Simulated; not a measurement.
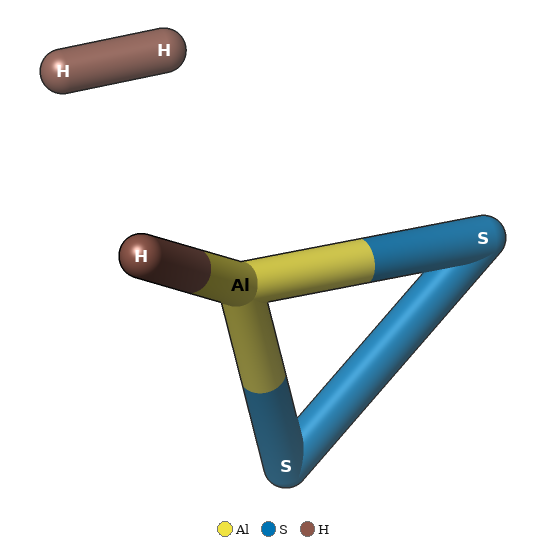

Computed geometry: PBE-D4/def2-SVP optimisation. No frequency run is at hand to confirm it as a minimum. Method: RKS PBE-D4/def2-SVP.

What does the calculation give?

The species is AlH3S2.
- dipole moment: 3.30 D

The run behind this (6 atoms in its input) took 17 s (wall time) on 2 threads of Arm Neoverse V2. The host was shared, and the program was a development build.
